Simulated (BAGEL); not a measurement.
# CH3FSSi (SMILES FC1[SiH2]S1): B3LYP/6-31G(d) (density fitting with qzvpp-jkfit, spherical functions)

Aim: the energy change on altering one bond length of CH3FSSi at B3LYP/6-31G* (density fitting with qzvpp-jkfit, spherical functions), from 2 runs. 

The calculation is run with BAGEL 1.2.2.

30 further runs of the same task are left out: 30 set aside as unsound or not needed.

## (1) Starting point

The species is CH3FSSi (7 atoms), meant as a singlet with charge 0. As SMILES, `FC1[SiH2]S1`. Geometry: relaxed at PBE0-D4/def2-TZVP.

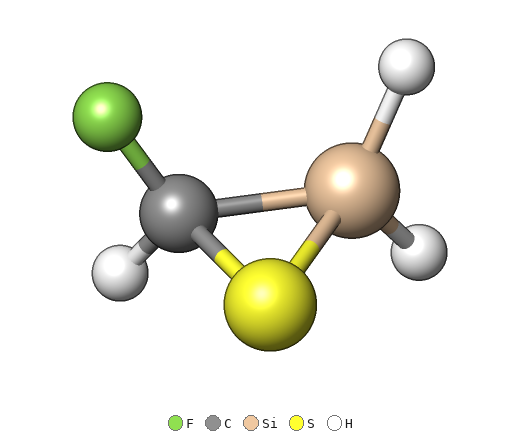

The structure, seen from a chosen angle (fluorine green, carbon grey, silicon light orange, sulfur yellow, hydrogen white).

## (2) A single-point energy at B3LYP/6-31G(d) (density fitting with qzvpp-jkfit, spherical functions)

The input, input.json:

```json
{ "bagel" : [

{
  "title" : "molecule",
  "basis" : "6-31gs.json",
  "df_basis" : "qzvpp-jkfit",
  "angstrom" : true,
  "geometry" : [
    { "atom" : "F", "xyz" : [      -1.909000,       0.103100,       0.435700 ] },
    { "atom" : "C", "xyz" : [      -0.813100,       0.144100,      -0.378100 ] },
    { "atom" : "Si", "xyz" : [       0.883100,      -0.025600,       0.355100 ] },
    { "atom" : "S", "xyz" : [      -0.085400,      -1.497300,      -0.777900 ] },
    { "atom" : "H", "xyz" : [      -1.031700,       0.735800,      -1.262900 ] },
    { "atom" : "H", "xyz" : [       0.977500,      -0.211900,       1.817300 ] },
    { "atom" : "H", "xyz" : [       2.039800,       0.683800,      -0.235000 ] }
  ]
},

{ "title" : "ks", "xc_func" : "b3lyp" },

{ "title" : "print", "file" : "orbitals.molden", "orbitals" : true }

]}
```

The basis set 6-31G* is read from a file made from the Basis Set Exchange's data (not shown).

Started as:

```console
$ BAGEL_NUM_THREADS=1 BAGEL input.json > input.out
```

The log of the run:

```text
* using 1 threads per process

  ===============================================================
  ===============================================================

  *** Geometry ***

  { "atom" : "F", "xyz" : [     -3.607487,      0.194831,      0.823354 ] },
  { "atom" : "C", "xyz" : [     -1.536536,      0.272310,     -0.714505 ] },
  { "atom" : "Si", "xyz" : [      1.668817,     -0.048377,      0.671042 ] },
  { "atom" : "S", "xyz" : [     -0.161383,     -2.829487,     -1.470018 ] },
  { "atom" : "H", "xyz" : [     -1.949630,      1.390460,     -2.386535 ] },
  { "atom" : "H", "xyz" : [      1.847207,     -0.400433,      3.434199 ] },
  { "atom" : "H", "xyz" : [      3.854663,      1.292195,     -0.444086 ] },

  Number of auxiliary basis functions:      462

  Since a DF basis is specified, we compute 2- and 3-index integrals:
    o Being stored without compression. Storage requirement is 0.018 GB

  Number of basis functions:       70
  Number of electrons      :       48

    * METHOD: MOLECULE                             0.21

  *** Kohn-Sham DFT ***

    * Removing 12733 points whose weight is below 1.00e-10
    * Grid points: 91609

  === Nuclear Repulsion ===
   213.4406715523

       - DIIS with orbital gradients will be used.

  === KS iteration (b3lyp / 6-31gs.json) ===
      0       -801.83545155          0.14464183           0.29
      1       -773.48198446          0.12891000           0.27
      2       -686.60842615          0.24473230           0.27
      3       -812.28290603          0.12539285           0.27
      4       -818.76349972          0.09097540           0.27
      5       -822.41889977          0.08563333           0.27
      6       -823.03414510          0.08201086           0.28
      7       -791.72203278          0.21381073           0.28
      8       -821.22862105          0.10297965           0.28
      9       -826.94381883          0.03384839           0.28
     10       -827.09802929          0.02999999           0.28
     11       -827.37649372          0.00582282           0.28
     12       -827.38315623          0.00521398           0.28
     13       -827.40050875          0.00092438           0.27
     14       -827.40094589          0.00022832           0.28
     15       -827.40097057          0.00002637           0.28
     16       -827.40097074          0.00001656           0.28
     17       -827.40097085          0.00000448           0.27
     18       -827.40097085          0.00000181           0.28
     19       -827.40097085          0.00000053           0.27
     20       -827.40097085          0.00000018           0.27
     21       -827.40097085          0.00000007           0.28
     22       -827.40097085          0.00000001           0.28
     23       -827.40097085          0.00000001           0.28
    * SCF iteration converged.

    * Permanent dipole moment:
           (   -0.647962,    -0.608352,    -0.029116) a.u.

    * METHOD: KS                                   7.04

    * METHOD: PRINT                                0.01

  ===============================================================
```

Run time: 7.5 s. Hardware: 1 thread of Arm Neoverse V1, shared host; peak memory 0.34 GiB.

## (3) The distorted shape

The input, input.json:

```json
{ "bagel" : [

{
  "title" : "molecule",
  "basis" : "6-31gs.json",
  "df_basis" : "qzvpp-jkfit",
  "angstrom" : "true",
  "geometry" : [
    { "atom" : "F", "xyz" : [   -2.022281,    0.326661,   -1.318951 ] },
    { "atom" : "C", "xyz" : [   -0.926381,    0.367661,   -2.132751 ] },
    { "atom" : "Si", "xyz" : [    0.769819,    0.197961,   -1.399551 ] },
    { "atom" : "S", "xyz" : [   -0.198681,   -1.273739,   -2.532551 ] },
    { "atom" : "H", "xyz" : [   -1.144981,    0.959361,   -3.017551 ] },
    { "atom" : "H", "xyz" : [    0.977500,   -0.211900,    1.817300 ] },
    { "atom" : "H", "xyz" : [    1.926519,    0.907361,   -1.989651 ] }
  ]
},
{
  "title" : "ks",
  "xc_func" : "b3lyp"
},
{
  "title" : "print",
  "file" : "orbitals.molden",
  "orbitals" : "true"
}

]}
```

The basis set 6-31G* is read from a file made from the Basis Set Exchange's data (not shown).

Started as:

```console
$ BAGEL_NUM_THREADS=1 BAGEL input.json > input.out
```

The log of the run:

```text
* using 1 threads per process

  ===============================================================
  ===============================================================

  *** Geometry ***

  { "atom" : "F", "xyz" : [     -3.821557,      0.617300,     -2.492456 ] },
  { "atom" : "C", "xyz" : [     -1.750606,      0.694779,     -4.030315 ] },
  { "atom" : "Si", "xyz" : [      1.454747,      0.374092,     -2.644768 ] },
  { "atom" : "S", "xyz" : [     -0.375453,     -2.407018,     -4.785828 ] },
  { "atom" : "H", "xyz" : [     -2.163701,      1.812930,     -5.702345 ] },
  { "atom" : "H", "xyz" : [      1.847207,     -0.400433,      3.434199 ] },
  { "atom" : "H", "xyz" : [      3.640593,      1.714664,     -3.759895 ] },

  Number of auxiliary basis functions:      462

  Since a DF basis is specified, we compute 2- and 3-index integrals:
    o Being stored without compression. Storage requirement is 0.018 GB

  Number of basis functions:       70
  Number of electrons      :       48

    * METHOD: MOLECULE                             0.21

  *** Kohn-Sham DFT ***

    * Removing 11798 points whose weight is below 1.00e-10
    * Grid points: 92544

  === Nuclear Repulsion ===
   208.8776337487

       - DIIS with orbital gradients will be used.

  === KS iteration (b3lyp / 6-31gs.json) ===
      0       -802.14662813          0.14409263           0.31
      1       -774.76442452          0.13723880           0.28
      2       -688.16869401          0.24262821           0.28
      3       -814.00201714          0.11933923           0.29
      4       -820.66218072          0.07948200           0.28
      5       -825.34238679          0.05523642           0.28
      6       -826.53571477          0.02994450           0.28
      7       -826.27295061          0.03487215           0.28
      8       -827.08187435          0.01011524           0.27
      9       -827.03527120          0.01030223           0.26
     10       -827.23585322          0.00269375           0.26
     11       -827.23916162          0.00165298           0.26
     12       -827.23993499          0.00088911           0.26
     13       -827.24026231          0.00065127           0.26
     14       -827.24029204          0.00062811           0.26
     15       -827.23820587          0.00164123           0.27
     16       -827.24062280          0.00001682           0.27
     17       -827.24062289          0.00001377           0.27
     18       -827.24062299          0.00000434           0.26
     19       -827.24062300          0.00000165           0.27
     20       -827.24062300          0.00000089           0.26
     21       -827.24062300          0.00000035           0.27
     22       -827.24062300          0.00000067           0.27
     23       -827.24062300          0.00000002           0.27
     24       -827.24062300          0.00000002           0.26
     25       -827.24062300          0.00000000           0.26
    * SCF iteration converged.

    * Permanent dipole moment:
           (   -0.459207,    -0.560901,     0.866468) a.u.

    * METHOD: KS                                   7.45

    * METHOD: PRINT                                0.01

  ===============================================================
```

Run time: 7.8 s. Hardware: 1 thread of Arm Neoverse V1, shared host; peak memory 0.34 GiB.

## (4) Summary of results

Level: B3LYP/6-31G* (density fitting with qzvpp-jkfit, spherical functions).

| quantity | value |
| --- | --- |
| first shape: total energy | -827.40097 Eh |
| first shape: dipole moment | 2.26 D |
| first shape: HOMO energy | -7.09 eV |
| first shape: LUMO energy | -0.74 eV |
| first shape: HOMO–LUMO gap | 6.35 eV |
| distorted shape: total energy | -827.24062 Eh |
| distorted shape: dipole moment | 2.87 D |
| distorted shape: HOMO energy | -6.48 eV |
| distorted shape: LUMO energy | -4.23 eV |
| distorted shape: HOMO–LUMO gap | 2.25 eV |
| energy change with the Si3–H6 bond stretched from 1.477 to 3.249 Å | 4.363 eV |

What this shows: One bond (distorted shape) is far stretched, which a spin-restricted single reference describes badly; a broken-symmetry solution may lie lower. With the Si3–H6 bond stretched from 1.477 to 3.249 Å the energy rises by 4.36 eV (421 kJ/mol). The first shape isn't relaxed at this level, so the change isn't measured from a minimum. A restricted reference can't describe the breaking bond well at this length.
